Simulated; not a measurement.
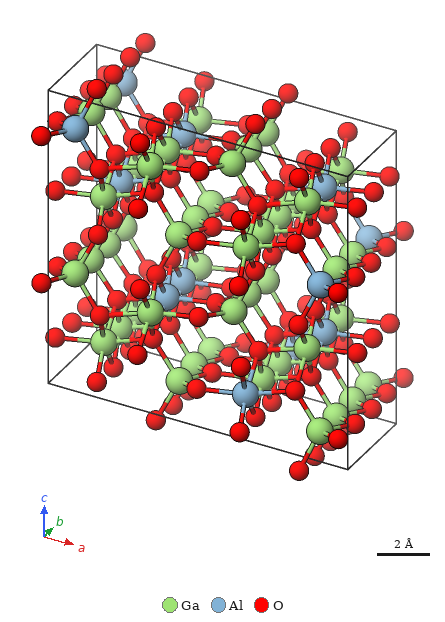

Fig. 1: The structure as given in the input (ball-and-stick view of the cell of the calculation, seen slightly off an axis; bonded neighbours outside the cell are drawn too). An atom can appear more than once, as a periodic image.

## Geometry relaxation, with input and output: Ga$_{39}$Al$_{9}$O$_{72}$ (part 1 of 3)

- system: Ga$_{39}$Al$_{9}$O$_{72}$ (120 atoms in the cell)
- method: DFT, PBEsol, PAW, plane waves

The structure was built on a prototype by a generator; it need not be a known phase.

### The input
```yaml
crystal:
  lattice:
    - [12.189133, 0.000000, -0.004971]
    - [0.000000, 9.068750, 0.000000]
    - [-2.748523, 0.000000, 11.222629]
  atoms:
    - { symbol: Ga, position: [0.410660, 0.168606, 0.102533] }
    - { symbol: Ga, position: [0.408976, 0.171607, 0.600198] }
    - { symbol: Ga, position: [0.406527, 0.500257, 0.102319] }
    - { symbol: Ga, position: [0.411231, 0.498865, 0.603883] }
    - { symbol: Ga, position: [0.410329, 0.832803, 0.101542] }
    - { symbol: Ga, position: [0.407271, 0.840027, 0.601018] }
    - { symbol: Ga, position: [0.159002, 0.170062, 0.160337] }
    - { symbol: Ga, position: [0.159826, 0.160708, 0.659784] }
    - { symbol: Ga, position: [0.155970, 0.504802, 0.156534] }
    - { symbol: Ga, position: [0.159315, 0.834557, 0.156902] }
    - { symbol: Ga, position: [0.158244, 0.834748, 0.657306] }
    - { symbol: Ga, position: [0.089736, 0.001884, 0.401246] }
    - { symbol: Ga, position: [0.087880, 0.332884, 0.396262] }
    - { symbol: Ga, position: [0.090606, 0.333173, 0.900142] }
    - { symbol: Ga, position: [0.089491, 0.668487, 0.395642] }
    - { symbol: Ga, position: [0.092179, 0.669138, 0.901921] }
    - { symbol: Ga, position: [0.907322, 0.997505, 0.104435] }
    - { symbol: Ga, position: [0.906954, 0.334470, 0.101517] }
    - { symbol: Ga, position: [0.908423, 0.330710, 0.604284] }
    - { symbol: Ga, position: [0.907322, 0.668699, 0.104206] }
    - { symbol: Ga, position: [0.909255, 0.665324, 0.602142] }
    - { symbol: Ga, position: [0.660883, 0.001186, 0.659874] }
    - { symbol: Ga, position: [0.659107, 0.332657, 0.157517] }
    - { symbol: Ga, position: [0.658229, 0.329554, 0.658351] }
    - { symbol: Ga, position: [0.660305, 0.672621, 0.158742] }
    - { symbol: Ga, position: [0.660685, 0.669651, 0.659931] }
    - { symbol: Ga, position: [0.341601, 0.000964, 0.341915] }
    - { symbol: Ga, position: [0.341078, 0.998772, 0.842663] }
    - { symbol: Ga, position: [0.342792, 0.334254, 0.844277] }
    - { symbol: Ga, position: [0.592408, 0.166529, 0.394798] }
    - { symbol: Ga, position: [0.587819, 0.164782, 0.898477] }
    - { symbol: Ga, position: [0.585444, 0.499965, 0.399417] }
    - { symbol: Ga, position: [0.587742, 0.500873, 0.895223] }
    - { symbol: Ga, position: [0.592039, 0.832681, 0.394370] }
    - { symbol: Ga, position: [0.590719, 0.834680, 0.898731] }
    - { symbol: Ga, position: [0.837558, 0.165963, 0.341312] }
    - { symbol: Ga, position: [0.839683, 0.166062, 0.841994] }
    - { symbol: Ga, position: [0.840628, 0.834045, 0.338690] }
    - { symbol: Ga, position: [0.841624, 0.830197, 0.845038] }
    - { symbol: Al, position: [0.160789, 0.498885, 0.656238] }
    - { symbol: Al, position: [0.090696, 0.001392, 0.895649] }
    - { symbol: Al, position: [0.908844, 0.001900, 0.603822] }
    - { symbol: Al, position: [0.659101, 0.001774, 0.156823] }
    - { symbol: Al, position: [0.340463, 0.333811, 0.342489] }
    - { symbol: Al, position: [0.339810, 0.670790, 0.344049] }
    - { symbol: Al, position: [0.342816, 0.667935, 0.846588] }
    - { symbol: Al, position: [0.840333, 0.499653, 0.343971] }
    - { symbol: Al, position: [0.839505, 0.499876, 0.838327] }
    - { symbol: O, position: [0.334727, 0.162820, 0.443934] }
    - { symbol: O, position: [0.332987, 0.163253, 0.946505] }
    - { symbol: O, position: [0.331539, 0.495347, 0.444857] }
    - { symbol: O, position: [0.335267, 0.501831, 0.945944] }
    - { symbol: O, position: [0.333801, 0.835213, 0.445186] }
    - { symbol: O, position: [0.333531, 0.835622, 0.943313] }
    - { symbol: O, position: [0.323419, 0.161769, 0.222070] }
    - { symbol: O, position: [0.326269, 0.167000, 0.721931] }
    - { symbol: O, position: [0.326680, 0.498448, 0.216848] }
    - { symbol: O, position: [0.328500, 0.498739, 0.718804] }
    - { symbol: O, position: [0.324044, 0.837224, 0.218003] }
    - { symbol: O, position: [0.327094, 0.833232, 0.718329] }
    - { symbol: O, position: [0.004194, 0.168168, 0.372825] }
    - { symbol: O, position: [0.003820, 0.166365, 0.869270] }
    - { symbol: O, position: [0.002500, 0.499220, 0.371014] }
    - { symbol: O, position: [0.005588, 0.500225, 0.870403] }
    - { symbol: O, position: [0.005480, 0.830294, 0.370075] }
    - { symbol: O, position: [0.003859, 0.834878, 0.870863] }
    - { symbol: O, position: [0.162204, 0.001636, 0.052118] }
    - { symbol: O, position: [0.166402, 0.999672, 0.556192] }
    - { symbol: O, position: [0.163982, 0.331977, 0.050589] }
    - { symbol: O, position: [0.162603, 0.331542, 0.555661] }
    - { symbol: O, position: [0.166196, 0.663584, 0.058024] }
    - { symbol: O, position: [0.163419, 0.670000, 0.551912] }
    - { symbol: O, position: [0.835875, 0.999310, 0.445821] }
    - { symbol: O, position: [0.837539, 0.999508, 0.948056] }
    - { symbol: O, position: [0.836632, 0.331226, 0.443837] }
    - { symbol: O, position: [0.834865, 0.336689, 0.945157] }
    - { symbol: O, position: [0.834966, 0.662195, 0.444270] }
    - { symbol: O, position: [0.834652, 0.667679, 0.943883] }
    - { symbol: O, position: [0.173017, 0.998579, 0.282539] }
    - { symbol: O, position: [0.171575, 0.001333, 0.781473] }
    - { symbol: O, position: [0.176236, 0.334877, 0.283983] }
    - { symbol: O, position: [0.172875, 0.331553, 0.779583] }
    - { symbol: O, position: [0.176249, 0.668302, 0.286589] }
    - { symbol: O, position: [0.175704, 0.662880, 0.783172] }
    - { symbol: O, position: [0.824410, 0.999059, 0.218027] }
    - { symbol: O, position: [0.825523, 0.002922, 0.719343] }
    - { symbol: O, position: [0.824680, 0.333918, 0.214610] }
    - { symbol: O, position: [0.824366, 0.332886, 0.717046] }
    - { symbol: O, position: [0.827318, 0.666273, 0.217658] }
    - { symbol: O, position: [0.825142, 0.665102, 0.716043] }
    - { symbol: O, position: [0.495828, 0.998000, 0.127656] }
    - { symbol: O, position: [0.497331, 0.001844, 0.631165] }
    - { symbol: O, position: [0.493923, 0.327645, 0.130522] }
    - { symbol: O, position: [0.494587, 0.336090, 0.627413] }
    - { symbol: O, position: [0.495520, 0.670914, 0.131685] }
    - { symbol: O, position: [0.496057, 0.664621, 0.626648] }
    - { symbol: O, position: [0.501789, 0.000398, 0.374088] }
    - { symbol: O, position: [0.505231, 0.996715, 0.874068] }
    - { symbol: O, position: [0.506174, 0.334331, 0.370510] }
    - { symbol: O, position: [0.506652, 0.334900, 0.873554] }
    - { symbol: O, position: [0.503000, 0.666841, 0.370200] }
    - { symbol: O, position: [0.503266, 0.666560, 0.872451] }
    - { symbol: O, position: [0.664278, 0.167956, 0.054321] }
    - { symbol: O, position: [0.664028, 0.167644, 0.553126] }
    - { symbol: O, position: [0.665940, 0.498358, 0.054410] }
    - { symbol: O, position: [0.666682, 0.500004, 0.554794] }
    - { symbol: O, position: [0.666455, 0.830906, 0.055715] }
    - { symbol: O, position: [0.663721, 0.832001, 0.553304] }
    - { symbol: O, position: [0.674856, 0.170215, 0.282854] }
    - { symbol: O, position: [0.672646, 0.166196, 0.778337] }
    - { symbol: O, position: [0.674050, 0.501763, 0.283598] }
    - { symbol: O, position: [0.677099, 0.501073, 0.782067] }
    - { symbol: O, position: [0.670014, 0.834256, 0.279406] }
    - { symbol: O, position: [0.670063, 0.832075, 0.781246] }
    - { symbol: O, position: [0.997304, 0.164663, 0.129410] }
    - { symbol: O, position: [0.997081, 0.169804, 0.630132] }
    - { symbol: O, position: [0.999562, 0.498839, 0.128543] }
    - { symbol: O, position: [0.997038, 0.499144, 0.627234] }
    - { symbol: O, position: [0.995346, 0.831289, 0.129163] }
    - { symbol: O, position: [0.993798, 0.837493, 0.626831] }
  symmetry: { detect: false }
kpoints:
  mp_grid: { grid: [1, 1, 1], shift: [0.25, 0.25, 0.25] }
hamiltonian:
  xc: pbesol
scf:
  occupations: { method: fermi_dirac, width: 0.01 }
relax:
  f_tol: 0.03
  max_steps: 80
  escape_saddle: false
  adjacent_minimum: "off"
  cell: { fix: [alpha, beta, gamma] }
output:
  forces: true
  eigenvalues: true
  populations: true
  write_density: true
  write_potential: true
  elf: true
  volumetric_format: npy
```

Machine: 1 × NVIDIA H100 80GB HBM3, 4 threads of AMD EPYC, 45 GiB of memory available, shared host.

Command:
```bash
dft run in.yaml --threads 4 --pin off --max-ram 42750MiB --runs-dir r --events-out ev --progress --plain --backend cuda --devices 0, --max-vram 37GiB
```

### Output
```
Pseudopotentials: kind: paw
Functional definition: PBEsol
  exchange = pbesol_x
  correlation = pbesol_c
Crystal: 120 atoms, lattice volume = 1240.428 Å³
Basis set: ecut = 420 eV, 24271 PW (Γ), exchange–correlation on 180×128×160 points (8 copies of the dense FFT grid, shifted against one another)
Bands: 603, of which v1, the nominal top of the filled ones, is band 483 counted from 1 (482 counted from 0)
Symmetry: 1 space group operations
k-points: 1
Non-local potential: Ga, projectors of the file, l = 0: 2, l = 1: 2, l = 2: 3, l = 3: 1
Non-local potential: Al, projectors of the file, l = 0: 2, l = 1: 2, l = 2: 1
Non-local potential: O, projectors of the file, l = 0: 2, l = 1: 2, l = 2: 1
PAW form: soft (Blöchl's): semilocal exchange-correlation on the pseudo side does not see the compensation charge
PAW frozen core: Ga, regenerated for the run's functional, and the local potential with it (the file was generated under x = pbe(κ = 0.804, μ = 0.2195149727645171), c = pbe(β = 0.06672455060314922))
PAW frozen core: Al, regenerated for the run's functional, and the local potential with it (the file was generated under x = pbe(κ = 0.804, μ = 0.2195149727645171), c = pbe(β = 0.06672455060314922))
PAW frozen core: O, regenerated for the run's functional, and the local potential with it (the file was generated under x = pbe(κ = 0.804, μ = 0.2195149727645171), c = pbe(β = 0.06672455060314922))
PAW one-centre angular grid: Ga, 590 points (default); XC on 64 Gauss nodes
PAW one-centre angular grid: Al, 110 points (default); XC on 64 Gauss nodes
PAW one-centre angular grid: O, 110 points (default); XC on 64 Gauss nodes
Initial density: superposition of atomic densities (neutral atoms: chi_scale 0, normalization atom), corrected by the library's trained network
Initial wavefunctions: pseudopotential atomic-orbital guess
Functional: x = pbesol(κ = 0.804, μ = 0.12345679012345678), c = pbesol(β = 0.046)
SCF iter   1: F=—  HF=-191157.371360 eV  |F-HF|=—  |Δ(HF+E_count)|=         —  Δρ=1.61e-2  dr2=2.49e0  ethr=1.77e-3  ⟨swp⟩=6.0  Hψ=2305  notcnv=0  defer=17
preconditioner: auto → Resta (q_TF=auto, 2.617 Å⁻¹)  ε∞=4.5  [insulator: Δε(μ)=3.302 eV  Ē_g=17.536 eV  σ=0.010 eV  W_gap=1.00  n_scr=364 (ndim 8)  ℏωp=32.8 eV  f_vac=0.005  D(μ)=0.00/eV (n_scr^D=0)  ε∞_Penn≈4.5]
SCF iter   2: F=—  HF=-191156.723204 eV  |F-HF|=—  |Δ(HF+E_count)|=   6.48e-1  Δρ=5.21e-3  dr2=3.24e-1  ethr=2.57e-4  ⟨swp⟩=2.0  Hψ=769  notcnv=0  defer=116
SCF iter   3: F=—  HF=-191156.648971 eV  |F-HF|=—  |Δ(HF+E_count)|=   7.42e-2  Δρ=1.23e-3  dr2=1.02e-2  ethr=3.35e-5  ⟨swp⟩=2.0  Hψ=970  notcnv=0  defer=116
SCF iter   4: F=—  HF=-191156.650510 eV  |F-HF|=—  |Δ(HF+E_count)|=   1.54e-3  Δρ=4.05e-4  dr2=2.10e-3  ethr=1.06e-6  ⟨swp⟩=2.0  Hψ=902  notcnv=0  defer=116
SCF iter   5: F=—  HF=-191156.646119 eV  |F-HF|=—  |Δ(HF+E_count)|=   4.39e-3  Δρ=1.06e-4  dr2=1.67e-4  ethr=2.18e-7  ⟨swp⟩=2.0  Hψ=898  notcnv=0  defer=116
SCF iter   6: F=—  HF=-191156.646186 eV  |F-HF|=—  |Δ(HF+E_count)|=   6.70e-5  Δρ=5.25e-5  dr2=2.96e-5  ethr=1.73e-8  ⟨swp⟩=2.0  Hψ=970  notcnv=0  defer=116
SCF iter   7: F=—  HF=-191156.649790 eV  |F-HF|=—  |Δ(HF+E_count)|=   3.60e-3  Δρ=1.65e-5  dr2=3.00e-6  ethr=3.06e-9  ⟨swp⟩=2.0  Hψ=970  notcnv=0  defer=116
SCF iter   8: F=—  HF=-191156.649788 eV  |F-HF|=—  |Δ(HF+E_count)|=   1.43e-6  Δρ=5.12e-6  dr2=4.07e-7  ethr=3.11e-10  ⟨swp⟩=2.0  Hψ=954  notcnv=0  defer=116
SCF iter   9: F=-191156.649788 eV  HF=-191156.649788 eV  |F-HF|=1.59e-8  |Δ(HF+E_count)|=   2.95e-8  Δρ=1.76e-6  dr2=4.69e-8  ethr=1.04e-11  ⟨swp⟩=15.0  Hψ=5330  notcnv=0
SCF 1 converged in 9 iterations: F = -191156.649788 eV  dr2 = 4.69e-8
  greatest PAW one-centre occupation: 0.998 electrons in one spin orbital (limit 2), on the Ga atom at site 26 (counted from 0), in its partial waves of l = 2
relax step   1: F+E_penalty+E_count = -191156.64978821 eV  Δ(F+E_penalty+E_count) = +0.000e0 eV  max|allowed force component| = 2.111e0 eV/Å  Δτ_max = 0.0000 Å  P = +0.814 GPa  Ω = 1240.428 Å³  fix = [alpha, beta, gamma]  reactions: alpha +0.077, beta -0.026, gamma -0.035 GPa/rad  (9 SCF iters, dr2 threshold 1.00e-7 eV, accepted)
Crystal: 120 atoms, lattice volume = 1241.697 Å³
Basis set: ecut = 420 eV, 24275 PW (Γ), exchange–correlation on 180×128×160 points (8 copies of the dense FFT grid, shifted against one another)
Initial density: handed on by an earlier stage of this run
Initial wavefunctions: those handed on with the density
iter 1 solved again at ethr=3.10e-5 eV; its pass at ethr=3.10e-3 eV (dr2=2.99e-1 eV) is discarded
SCF iter   1: F=—  HF=-191158.654266 eV  |F-HF|=—  |Δ(HF+E_count)|=         —  Δρ=7.80e-3  dr2=3.06e-1  ethr=3.10e-5  ⟨swp⟩=11.0  Hψ=2195  notcnv=0  defer=1
preconditioner: auto → Resta (q_TF=auto, 2.616 Å⁻¹)  ε∞=4.5  [insulator: Δε(μ)=3.442 eV  Ē_g=17.569 eV  σ=0.010 eV  W_gap=1.00  n_scr=364 (ndim 8)  ℏωp=32.8 eV  f_vac=0.004  D(μ)=0.00/eV (n_scr^D=0)  ε∞_Penn≈4.5]
SCF iter   2: F=—  HF=-191158.581313 eV  |F-HF|=—  |Δ(HF+E_count)|=   7.30e-2  Δρ=3.86e-3  dr2=8.46e-2  ethr=3.10e-5  ⟨swp⟩=7.0  Hψ=735  notcnv=0
SCF iter   3: F=—  HF=-191158.558146 eV  |F-HF|=—  |Δ(HF+E_count)|=   2.32e-2  Δρ=3.92e-4  dr2=2.84e-3  ethr=8.76e-6  ⟨swp⟩=2.0  Hψ=1107  notcnv=0  defer=116
SCF iter   4: F=—  HF=-191158.561406 eV  |F-HF|=—  |Δ(HF+E_count)|=   3.26e-3  Δρ=2.29e-4  dr2=7.09e-4  ethr=2.94e-7  ⟨swp⟩=2.0  Hψ=931  notcnv=0  defer=116
SCF iter   5: F=—  HF=-191158.560908 eV  |F-HF|=—  |Δ(HF+E_count)|=   4.98e-4  Δρ=5.39e-5  dr2=9.54e-5  ethr=7.34e-8  ⟨swp⟩=2.0  Hψ=931  notcnv=0  defer=116
SCF iter   6: F=—  HF=-191158.560892 eV  |F-HF|=—  |Δ(HF+E_count)|=   1.58e-5  Δρ=2.29e-5  dr2=1.42e-5  ethr=9.87e-9  ⟨swp⟩=2.0  Hψ=899  notcnv=0  defer=116
SCF iter   7: F=-191158.560889 eV  HF=-191158.560891 eV  |F-HF|=2.32e-6  |Δ(HF+E_count)|=   1.11e-6  Δρ=9.50e-6  dr2=1.16e-6  ethr=1.24e-9  ⟨swp⟩=16.0  Hψ=6024  notcnv=0
SCF 2 converged in 7 iterations: F = -191158.560889 eV  dr2 = 1.16e-6
relax step   2: F+E_penalty+E_count = -191158.56088889 eV  Δ(F+E_penalty+E_count) = -1.911e0 eV  max|allowed force component| = 1.105e0 eV/Å  Δτ_max = 0.0637 Å  P = +0.021 GPa  Ω = 1241.697 Å³  energy of the carried Pulay correction = -6.508e-3 eV  fix = [alpha, beta, gamma]  reactions: alpha +0.045, beta -0.037, gamma -0.032 GPa/rad  (7 SCF iters, dr2 threshold 1.20e-5 eV, accepted)
Crystal: 120 atoms, lattice volume = 1240.308 Å³
Basis set: ecut = 420 eV, 24249 PW (Γ), exchange–correlation on 180×128×160 points (8 copies of the dense FFT grid, shifted against one another)
preconditioner: auto → Resta (q_TF=auto, 2.617 Å⁻¹)  ε∞=4.5  [insulator: Δε(μ)=3.428 eV  Ē_g=17.575 eV  σ=0.010 eV  W_gap=1.00  n_scr=364 (ndim 8)  ℏωp=32.8 eV  f_vac=0.004  D(μ)=0.00/eV (n_scr^D=0)  ε∞_Penn≈4.5]
relax step   3: F+E_penalty+E_count = -191159.45334521 eV  Δ(F+E_penalty+E_count) = -8.925e-1 eV  max|allowed force component| = 1.348e-1 eV/Å  Δτ_max = 0.0646 Å  P = -0.206 GPa  Ω = 1240.308 Å³  energy of the carried Pulay correction = +6.119e-4 eV  fix = [alpha, beta, gamma]  reactions: alpha +0.015, beta +0.136, gamma +0.041 GPa/rad  (7 SCF iters, dr2 threshold 1.20e-5 eV, accepted)
Crystal: 120 atoms, lattice volume = 1239.114 Å³
Basis set: ecut = 420 eV, 24235 PW (Γ), exchange–correlation on 180×128×160 points (8 copies of the dense FFT grid, shifted against one another)
preconditioner: auto → Resta (q_TF=auto, 2.617 Å⁻¹)  ε∞=4.5  [insulator: Δε(μ)=3.425 eV  Ē_g=17.584 eV  σ=0.010 eV  W_gap=1.00  n_scr=364 (ndim 8)  ℏωp=32.8 eV  f_vac=0.004  D(μ)=0.00/eV (n_scr^D=0)  ε∞_Penn≈4.5]
relax step   4: F+E_penalty+E_count = -191159.47726933 eV  Δ(F+E_penalty+E_count) = -2.392e-2 eV  max|allowed force component| = 4.156e-2 eV/Å  Δτ_max = 0.0203 Å  P = -0.051 GPa  Ω = 1239.114 Å³  energy of the carried Pulay correction = +6.742e-3 eV  fix = [alpha, beta, gamma]  reactions: alpha +0.022, beta +0.114, gamma +0.039 GPa/rad  (7 SCF iters, dr2 threshold 1.14e-6 eV, accepted)
```

The run behind this (120 atoms in its input) took 20 s of wall time on one NVIDIA H100 GPU, with 4 threads of AMD EPYC 7R13. The machine was shared, and the program was a development build.
